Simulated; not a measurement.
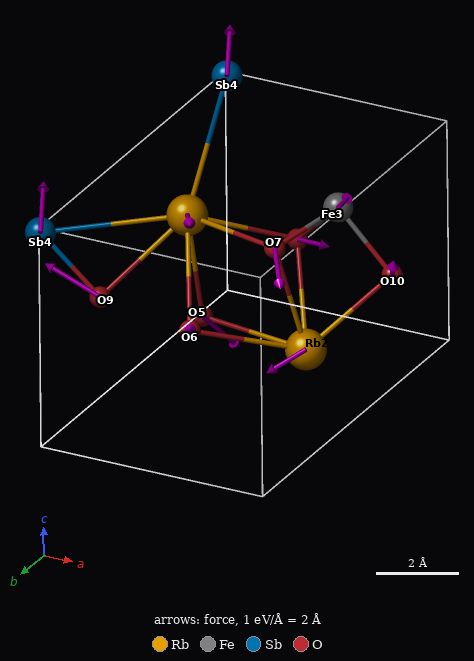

Starting geometry of crystalline Rb2FeSbO6 (a generated structure, set up in P1) with the computed forces as purple arrows. A ball-and-stick model of the cell of the calculation, reduced to other axes, seen from a free direction. Lengths and directions refer to the drawn axes.

The start is a substituted structure.

These are results of DFT, PAW plane waves, PBE, not measurements. (plane-wave cutoff 420 eV; k-point mesh 4 × 4 × 4; occupations methfessel paxton; smearing width 0.049 eV; mesh shifted by (0.5, 0.5, 0); collinear spin; cell and atoms relaxed; force threshold 0.03 eV/Å; at most 40 steps)

**What follows when this structure is relaxed?**

It isn't relaxed: the largest force vector, on an O atom, is 0.84 eV/Å. The final displacements follow the starting forces only in part (cosine between the two patterns 0.56). The largest move relative to the cell is that of an O atom, 0.88 Å along [3 1 2]. By element the largest moves are O 0.88 Å, Rb 0.17 Å, Sb 0.11 Å, Fe 0.07 Å. The drawn cell changes as follows: a 5.994 → 6.568 Å (+9.6 %), b 6.014 → 6.568 Å (+9.2 %), c 6.051 → 6.568 Å (+8.5 %), α 119.0° → 130.3°, β 90.6° → 73.0°, γ 119.8° → 130.3°; the volume changes by +3.1 %. Among the contacts that change: Fe–O 2.005 → 3.390 Å, Fe–O 2.242 → 3.389 Å, O–Rb 2.801 → 3.288 Å, O–Rb 2.874 → 3.288 Å. Bonds break: Fe–O (2.00 → 3.39 Å), Fe–O (2.24 → 3.39 Å). Bond angles that change, for instance: Rb–O–Sb 80.1° → 105.2°, Rb–O–Rb 173.2° → 149.6°, Rb–O–Rb 96.1° → 72.9°. The space group (tolerance 0.01 Å) goes from P1 (No. 1) to I4/mmm (No. 139). After 19 accepted moves (24 points after the start) the energy has fallen by 226 meV per atom. Largest force component: 0.76 eV/Å at the start, 0.00084 eV/Å at the end. The pressure goes from −12.26 to 0.00 GPa. At 5 points the geometry stayed and the basis and grid were re-selected for the new cell (energy shift of 7.7 meV per atom at most each time). The run took 37 min on 2 threads of Arm Neoverse N1, on a shared host, peak memory 0.8 GiB.
